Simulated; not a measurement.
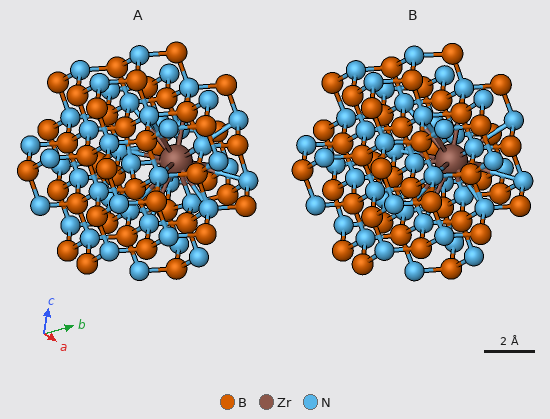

Two geometries of a defect cell of composition B63ZrN64 (cell charge +1), drawn at one scale. One is the start of a relaxation, the other its converged end. Style: ball-and-stick. Shown: the atoms within 5.0 Å of the atom that moves most (axes of the cell of the calculation (origin shifted)), slightly off an axis.

Computed with an electronic-structure code, DFT, PBEsol, PAW, plane waves. Set-up: plane-wave cutoff 420 eV; k-point mesh 1 × 1 × 1; mesh shifted by (0.25, 0.25, 0.25); no spin polarisation; atoms relaxed in a fixed cell; force threshold 0.03 eV/Å; at most 80 steps.

> Which geometry has the lower energy?

Structure A is the relaxed one. The atoms of the start lie slightly off their symmetric places, so part of the fall in energy undoes that. Over 7 geometry steps the energy falls by 19.569 eV per cell of the calculation. Largest force component: 18 eV/Å at the start, 0.019 eV/Å at the end. An N atom moves most: 0.37 Å along [1 −3 1]. By element the largest moves are N 0.37 Å, B 0.13 Å, Zr 0.02 Å. The lattice vectors keep their values. Among the contacts that change: N–Zr 1.540 → 1.900 Å, N–Zr 1.605 → 1.917 Å, B–Zr 2.543 → 2.659 Å, B–Zr 2.521 → 2.637 Å. Bond angles that change, for instance: N–B–N 112.3° → 99.2°, N–B–N 111.5° → 99.4°, B–N–Zr 109.8° → 98.1°.

Limits of the set-up: the cell is charged, on a uniform background, and energies carry no finite-size correction.

Cost: the run behind this (128 atoms in its input, 2 SCF iterations) took 11 s of wall time on one NVIDIA GB300 GPU, with 8 threads of Arm Neoverse V2. Command: `dft run in.yaml --threads 8 --pin off --max-ram 118750MiB --runs-dir r --events-out ev --progress --plain --backend cuda --devices 0,`. The host was shared, so the time is rough. The program was a development build.
